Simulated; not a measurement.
Geometry relaxation, with input and output: GeBNH₆ (charge +1) (part 1 of 2)

- system: GeBNH₆, charge +1, multiplicity 2
- method: PBE0/def2-SVP, UKS

The geometry comes from this level: PBE0-D4/def2-TZVP. Figures and captions count atoms from 1; the log counts them from 0 in places.

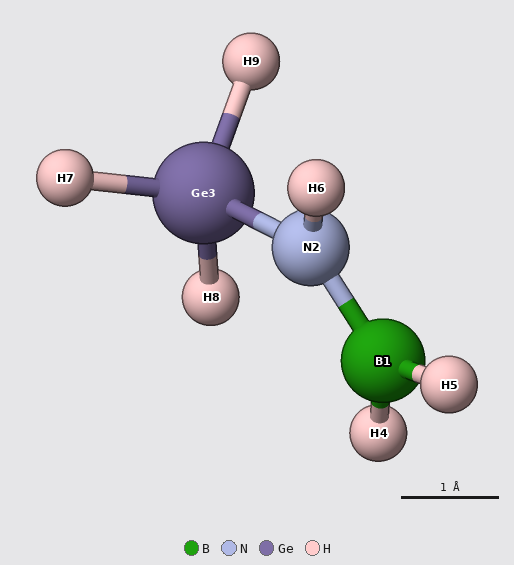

The input geometry (ball-and-stick view, seen at a tilt; atoms are numbered from 1 in the order of the input). Sticks mark near contacts. Bond lengths as drawn: B–H 1.20 Å, B–N 1.39 Å, Ge–H 1.53 to 1.54 Å, Ge–N 1.85 Å and H–N 1.01 Å.

**Key numbers**

```csv
quantity,value
outcome,converged
total energy,−2159.196511 hartree
basis functions,90
largest force,0.008 eV/Å
⟨S²⟩,0.757
SCF solution under orbital rotations,stable
hardware,"1 thread of Arm Neoverse V2, 24 GiB of memory available, shared host"
wall time,1.9 min
peak memory,0.27 GiB
```

**Input file**
```yaml
crystal:
  periodic: [false, false, false]
  atoms:
    - {symbol: B, position_ang: [-0.874000, 0.629500, -1.162900]}
    - {symbol: N, position_ang: [-0.023300, 0.687100, -0.062700]}
    - {symbol: Ge, position_ang: [0.665200, -0.761400, 0.866600]}
    - {symbol: H, position_ang: [-1.217900, -0.440700, -1.581000]}
    - {symbol: H, position_ang: [-1.249100, 1.647000, -1.674800]}
    - {symbol: H, position_ang: [0.253900, 1.598400, 0.272500]}
    - {symbol: H, position_ang: [2.201600, -0.714800, 0.804900]}
    - {symbol: H, position_ang: [0.114900, -2.015200, 0.184600]}
    - {symbol: H, position_ang: [0.217300, -0.676000, 2.335700]}
basis:
  gaussian: {orbitals: def2-SVP}
total_charge: 1
magnetization: {spin_polarized: true, initial_magnetization: 1}
hamiltonian: {xc: {name: PBE0}}
relax: {}
```

Launch command:
```bash
dft run job.yaml --threads 1 --pin off --max-ram 3480MiB --events-out events.jsonl --progress --plain --runs-dir runs
```

**The program's output**
```
The last accepted step is kept in runs//last_step.txt (removed where the run ends without a failure and the disk answers)
Functional definition: PBE0
  name "PBE0"
  parameter a = 0.25
  parameter kappa = 0.804
  parameter beta = 0.06672455060314922
  exchange = (1 - a)*pbe_x(kappa = kappa, mu = beta*pi^2/3) + a*exact_x
  correlation = pbe_c(beta = beta)
996 factors; integrals over basis functions are off by at most 3.6e-4 eV
mean field evaluation 1: about -58739.5692 eV, gradient 5.4e1 eV
mean field evaluation 2: about -58676.9174 eV, gradient 1.0e2 eV
mean field evaluation 4: about -58753.1679 eV, gradient 1.0e1 eV
mean field evaluation 8: about -58753.8471 eV, gradient 1.0e-1 eV
mean field evaluation 16: about -58753.8728 eV, gradient 2.2e-3 eV
mean field evaluation 32: about -58753.8728 eV, gradient 5.7e-6 eV
mean field -58753.87279346 eV, -2159.1650003545 hartree, gradient 3.1e-7 eV, S^2 0.758713; 2 other end points of the search recorded, 0 dependent functions left out
the calculation of the forces begins
reference -58753.87281987 eV, -2159.1650013250 hartree; 25, 24 occupied and 65, 66 virtual orbitals, 996 factors
relax step   1: F+E_penalty+E_count = -58753.87279346 eV  Δ(F+E_penalty+E_count) = +0.000e0 eV  max|allowed force component| = 3.423e0 eV/Å  Δτ_max = 0.0000 Å  (98 SCF iters, accepted)
these checks for a lower state are left out or cut short: starts, cluster_reference, orbital_swaps, neighbouring_geometries, increment
996 factors; integrals over basis functions are off by at most 3.6e-4 eV
mean field -58754.16214945 eV, -2159.1756339910 hartree, gradient 1.5e-5 eV, S^2 0.758474; 0 other end points of the search recorded, 0 dependent functions left out
[... from here on the field's lines of each further geometry are left out, up to the last ...]
relax step   2: F+E_penalty+E_count = -58754.16214945 eV  Δ(F+E_penalty+E_count) = -2.894e-1 eV  max|allowed force component| = 1.381e0 eV/Å  Δτ_max = 0.1037 Å  (39 SCF iters, accepted)
relax step   3: F+E_penalty+E_count = -58754.23115770 eV  Δ(F+E_penalty+E_count) = -6.901e-2 eV  max|allowed force component| = 4.653e-1 eV/Å  Δτ_max = 0.0597 Å  (37 SCF iters, accepted)
relax step   4: F+E_penalty+E_count = -58754.24176602 eV  Δ(F+E_penalty+E_count) = -1.061e-2 eV  max|allowed force component| = 1.239e0 eV/Å  Δτ_max = 0.0746 Å  (37 SCF iters, accepted)
relax step   5: F+E_penalty+E_count = -58754.29134934 eV  Δ(F+E_penalty+E_count) = -4.958e-2 eV  max|allowed force component| = 1.737e0 eV/Å  Δτ_max = 0.1955 Å  (37 SCF iters, accepted)
relax step   6: F+E_penalty+E_count = -58754.41565175 eV  Δ(F+E_penalty+E_count) = -1.243e-1 eV  max|allowed force component| = 1.187e0 eV/Å  Δτ_max = 0.1955 Å  (35 SCF iters, accepted)
relax step   7: F+E_penalty+E_count = -58754.56255590 eV  Δ(F+E_penalty+E_count) = -1.469e-1 eV  max|allowed force component| = 8.206e-1 eV/Å  Δτ_max = 0.1992 Å  (33 SCF iters, accepted)
relax step   8: F+E_penalty+E_count = -58754.65789740 eV  Δ(F+E_penalty+E_count) = -9.534e-2 eV  max|allowed force component| = 4.275e-1 eV/Å  Δτ_max = 0.2000 Å  (32 SCF iters, accepted)
relax step   9: F+E_penalty+E_count = -58754.67414188 eV  Δ(F+E_penalty+E_count) = -1.624e-2 eV  max|allowed force component| = 5.301e-1 eV/Å  Δτ_max = 0.1992 Å  (32 SCF iters, accepted)
relax step  10: F+E_penalty+E_count = -58754.70682958 eV  Δ(F+E_penalty+E_count) = -3.269e-2 eV  max|allowed force component| = 1.833e-1 eV/Å  Δτ_max = 0.1059 Å  (31 SCF iters, accepted)
relax step  11: F+E_penalty+E_count = -58754.72162659 eV  Δ(F+E_penalty+E_count) = -1.480e-2 eV  max|allowed force component| = 8.436e-2 eV/Å  Δτ_max = 0.2000 Å  (31 SCF iters, accepted)
relax step  12: F+E_penalty+E_count = -58754.72482179 eV  Δ(F+E_penalty+E_count) = -3.195e-3 eV  max|allowed force component| = 9.867e-2 eV/Å  Δτ_max = 0.1154 Å  (30 SCF iters, accepted)
relax step  13: F+E_penalty+E_count = -58754.72673656 eV  Δ(F+E_penalty+E_count) = -1.915e-3 eV  max|allowed force component| = 9.174e-2 eV/Å  Δτ_max = 0.0640 Å  (31 SCF iters, accepted)
relax step  14: F+E_penalty+E_count = -58754.72656828 eV  Δ(F+E_penalty+E_count) = +1.683e-4 eV  max|allowed force component| = 1.394e-1 eV/Å  Δτ_max = 0.0759 Å  (30 SCF iters, rejected (line search))
relax step  15: F+E_penalty+E_count = -58754.72813166 eV  Δ(F+E_penalty+E_count) = -1.395e-3 eV  max|allowed force component| = 7.358e-2 eV/Å  Δτ_max = 0.0370 Å  (31 SCF iters, accepted)
relax step  16: F+E_penalty+E_count = -58754.72907395 eV  Δ(F+E_penalty+E_count) = -9.423e-4 eV  max|allowed force component| = 4.010e-2 eV/Å  Δτ_max = 0.0692 Å  (31 SCF iters, accepted)
relax step  17: F+E_penalty+E_count = -58754.72950007 eV  Δ(F+E_penalty+E_count) = -4.261e-4 eV  max|allowed force component| = 4.711e-2 eV/Å  Δτ_max = 0.0384 Å  (31 SCF iters, accepted)
relax step  18: F+E_penalty+E_count = -58754.72990426 eV  Δ(F+E_penalty+E_count) = -4.042e-4 eV  max|allowed force component| = 3.118e-2 eV/Å  Δτ_max = 0.0321 Å  (31 SCF iters, accepted)
relax step  19: F+E_penalty+E_count = -58754.73013136 eV  Δ(F+E_penalty+E_count) = -2.271e-4 eV  max|allowed force component| = 2.393e-2 eV/Å  Δτ_max = 0.0230 Å  (31 SCF iters, accepted)
relax step  20: F+E_penalty+E_count = -58754.73014560 eV  Δ(F+E_penalty+E_count) = -1.423e-5 eV  max|allowed force component| = 2.550e-2 eV/Å  Δτ_max = 0.0085 Å  (27 SCF iters, accepted)
relax step  21: F+E_penalty+E_count = -58754.73014667 eV  Δ(F+E_penalty+E_count) = -1.077e-6 eV  max|allowed force component| = 1.320e-2 eV/Å  Δτ_max = 0.0036 Å  (25 SCF iters, accepted)
the calculation of the forces begins
reference -58754.73022862 eV, -2159.1965105153 hartree; 25, 24 occupied and 65, 66 virtual orbitals, 996 factors
relax step  22: F+E_penalty+E_count = -58754.73020164 eV  Δ(F+E_penalty+E_count) = -5.497e-5 eV  max|allowed force component| = 5.986e-3 eV/Å  Δτ_max = 0.0089 Å  (26 SCF iters, accepted)
996 factors; integrals over basis functions are off by at most 3.6e-4 eV
mean field evaluation 192: about -58754.5698 eV, gradient 3.9e0 eV
```

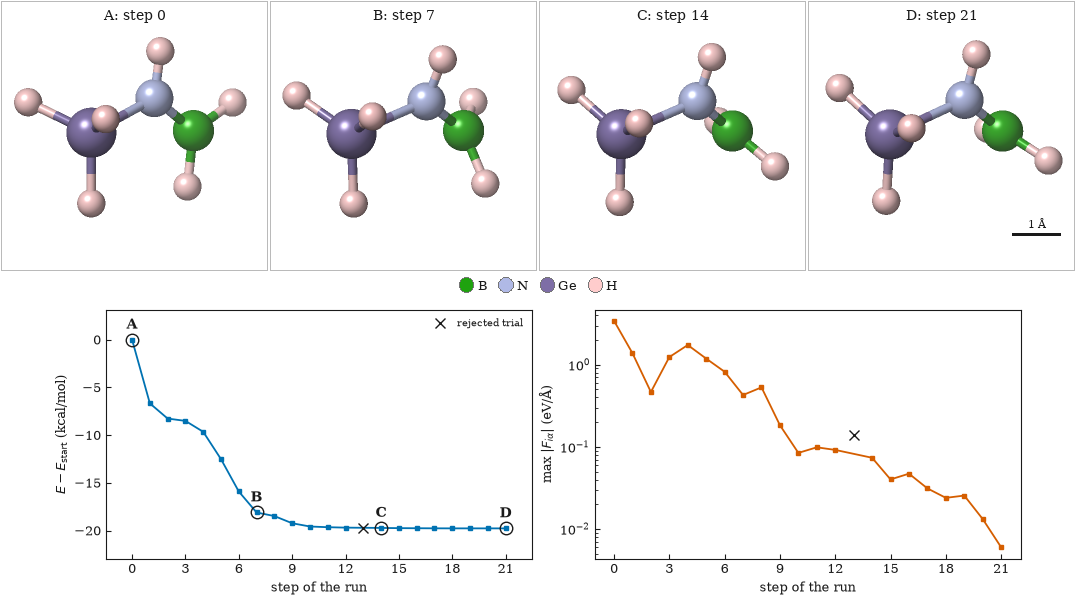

Frames of the relaxation (ball-and-stick view, seen at a tilt) above the curves, on which the letters mark them (the first geometry is step 0 here and step 1 in the log).

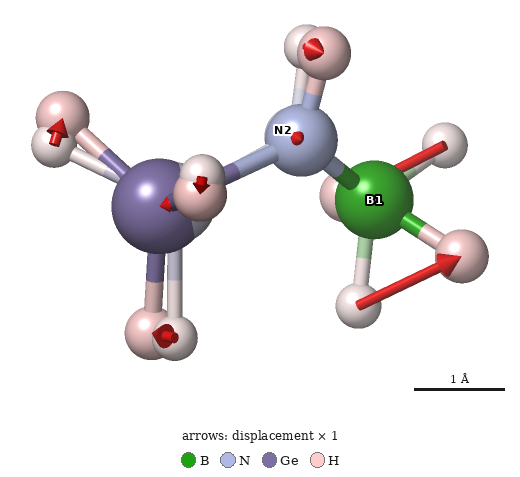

Start (faint) and end (solid) with the displacements as red arrows, at true length (ball-and-stick view, seen at a tilt). The two geometries are laid on each other by the best rigid fit. The atom that moves furthest after the best rigid fit is H4 (1.37 Å). Largest moves by element: H 1.37 Å, Ge 0.18 Å, N 0.13 Å, B 0.05 Å. Among the contacts that change: N2–Ge3 1.854 → 1.984 Å, B1–N2 1.392 → 1.426 Å, N2–H6 1.010 → 1.031 Å, B1–H4 1.199 → 1.215 Å. Among the angles that change: N2–Ge3–H9 109.1° → 100.4°, N2–Ge3–H7 109.1° → 100.6°, H7–Ge3–H9 109.1° → 115.8°. The energy falls by 19.8 kcal/mol in 21 geometry steps. Largest force component: 3.4 eV/Å at the start, 0.006 eV/Å at the end. The line search rejected the trial step at point 13 (counted from 0) and went back. (Atoms are counted from 1 in the order of the input.)

```
mean field -58754.73020164 eV, -2159.1965095238 hartree, gradient 1.9e-5 eV, S^2 0.756527; 1 other end points of the search recorded, 0 dependent functions left out
the calculation of the forces begins
reference -58754.73022862 eV, -2159.1965105153 hartree; 25, 24 occupied and 65, 66 virtual orbitals, 996 factors
Total energy: -58754.73022862 eV, -2159.1965105153 hartree
Atom 0 at    -0.854631     0.615675    -1.216745 Å, force     0.002026    -0.000397     0.002425 eV/Å
Atom 1 at     0.113972     0.646125    -0.170537 Å, force     0.001065     0.004481    -0.000286 eV/Å
Atom 2 at     0.623778    -0.844929     1.034470 Å, force    -0.002743     0.000717    -0.004308 eV/Å
Atom 3 at    -0.508807     0.316351    -2.342217 Å, force     0.000593    -0.000252     0.004617 eV/Å
Atom 4 at    -2.017372     0.860050    -0.964216 Å, force     0.004449    -0.000268     0.000588 eV/Å
Atom 5 at     0.614391     1.533022    -0.011150 Å, force    -0.005311    -0.005986    -0.002177 eV/Å
Atom 6 at     2.115612    -0.953596     0.729611 Å, force    -0.000437     0.000813    -0.000486 eV/Å
Atom 7 at    -0.261996    -1.978202     0.534103 Å, force     0.000178     0.000182     0.000210 eV/Å
Atom 8 at     0.263653    -0.240596     2.389581 Å, force     0.000179     0.000711    -0.000582 eV/Å
Dipole moment:    -0.163900     0.534817    -0.411679 e Å
```

**Trajectory as extended XYZ (Å, eV, eV/Å), 22 frames, from step=1 to step=22**
```
9
Properties=species:S:1:pos:R:3:forces:R:3 step=1 energy=-58753.87279
B    -0.8740    0.6295   -1.1629   -2.6441  -0.1120  -3.4233
N    -0.0233    0.6871   -0.0627    2.1268  -0.0403   2.7575
Ge    0.6652   -0.7614    0.8666   -0.0368  -1.6900  -0.0003
H    -1.2179   -0.4407   -1.5810    0.0755  -0.0466   0.0939
H    -1.2491    1.6470   -1.6748    0.0762   0.0360   0.1041
H     0.2539    1.5984    0.2725    0.2198   0.8468   0.2558
H     2.2016   -0.7148    0.8049    0.2298   0.3944   0.0354
H     0.1149   -2.0152    0.1846   -0.0335   0.2142  -0.0479
H     0.2173   -0.6760    2.3357   -0.0137   0.3976   0.2248
9
Properties=species:S:1:pos:R:3:forces:R:3 step=2 energy=-58754.16215
B    -0.8925    0.6269   -1.1869   -1.0646   0.1164  -1.3810
N    -0.0025    0.6499   -0.0351    0.7051   0.1203   0.9066
Ge    0.6578   -0.8579    0.8605    0.3597  -0.3984   0.4966
H    -1.2371   -0.4409   -1.6095    0.0681  -0.0419   0.0739
H    -1.2476    1.6652   -1.6685    0.0607   0.0211   0.0940
H     0.2936    1.5645    0.3202    0.0422   0.1851   0.0348
H     2.2017   -0.6134    0.8270   -0.2212  -0.0360  -0.0760
H     0.0747   -2.0642    0.1346    0.0649   0.0771   0.0830
H     0.2405   -0.5761    2.3405   -0.0150  -0.0436  -0.2319
9
Properties=species:S:1:pos:R:3:forces:R:3 step=3 energy=-58754.23116
B    -0.9158    0.6410   -1.2160   -0.2769   0.0434  -0.3783
N     0.0044    0.6448   -0.0297    0.0660   0.1300   0.0910
Ge    0.6745   -0.8776    0.8873    0.3210  -0.0850   0.4653
H    -1.2465   -0.4317   -1.6366    0.0533   0.0004   0.0336
H    -1.2618    1.6939   -1.6691    0.0278   0.0133   0.0844
H     0.3085    1.5634    0.3229    0.0046   0.0095  -0.0355
H     2.2043   -0.6121    0.8047   -0.1835  -0.0483  -0.0432
H     0.1054   -2.0913    0.1781   -0.0236  -0.0058  -0.0272
H     0.2155   -0.5766    2.3414    0.0114  -0.0574  -0.1901
9
Properties=species:S:1:pos:R:3:forces:R:3 step=4 energy=-58754.24177
B    -0.9266    0.6270   -1.2181    0.1072   1.2389   0.0393
N     0.0119    0.6535   -0.0426   -0.0049  -0.2994   0.1326
Ge    0.6860   -0.8927    0.9256   -0.0439   0.2365   0.2356
H    -1.1877   -0.4122   -1.6688   -0.1344  -0.8824  -0.4145
H    -1.3198    1.6967   -1.6223   -0.0651  -0.2663   0.2027
H     0.3325    1.5816    0.2595    0.1837   0.0664  -0.0244
H     2.2001   -0.6289    0.8036   -0.0491  -0.0203  -0.0569
H     0.0913   -2.0783    0.1867   -0.0056  -0.0109   0.0016
H     0.2008   -0.5929    2.3594    0.0122  -0.0625  -0.1160
9
Properties=species:S:1:pos:R:3:forces:R:3 step=5 energy=-58754.29135
B    -0.9075    0.6281   -1.2614    0.2120   1.7368   1.4942
N     0.0261    0.6555   -0.0554   -0.3299  -0.0488  -0.7503
Ge    0.6905   -0.9023    0.9866   -0.3989   0.3411  -0.0846
H    -1.0894   -0.3983   -1.7612    0.0041  -0.9809  -0.8188
H    -1.4718    1.7036   -1.4996    0.2276  -0.7651   0.1493
H     0.4195    1.5865    0.1665    0.1361  -0.2407  -0.0648
H     2.1837   -0.6476    0.7920    0.1210   0.0181  -0.0130
H     0.0731   -2.0660    0.2281   -0.0005  -0.0344   0.0197
H     0.1645   -0.6056    2.3874    0.0286  -0.0262   0.0683
```
